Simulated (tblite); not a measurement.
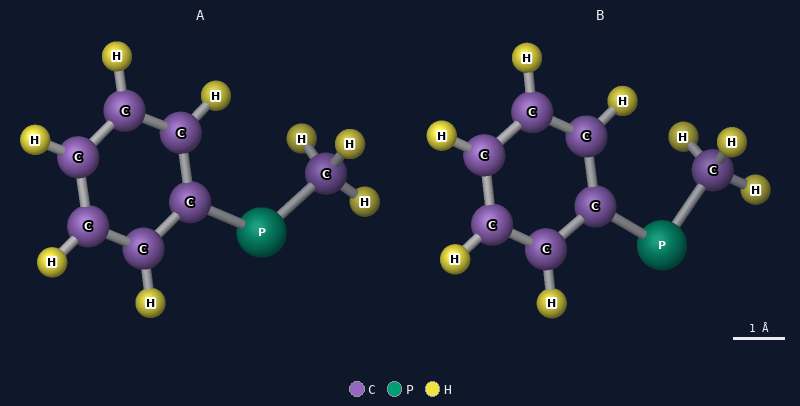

Two geometries of C7H8P (charge −1), drawn at one scale. One is the start of a relaxation, the other its converged end. The picture is a ball-and-stick view, seen at a tilt.

Level of theory: GFN2-xTB geometry optimisation, gas phase in tblite. 

Which one is relaxed?

Answer. Structure B is the relaxed one. The largest move after the best rigid fit is that of an H atom, 0.43 Å. Largest moves by element: H 0.43 Å, C 0.32 Å, P 0.26 Å. Some distances before and after: C–P 1.809 → 1.764 Å, C–C 1.396 → 1.371 Å, C–C 1.397 → 1.414 Å, C–C 1.402 → 1.388 Å. Bond angles that change, for instance: C–P–C 122.0° → 101.4°, P–C–C 120.5° → 126.7°, C–C–C 120.2° → 116.2°. Over 36 geometry steps the energy falls by 12.3 kcal/mol.
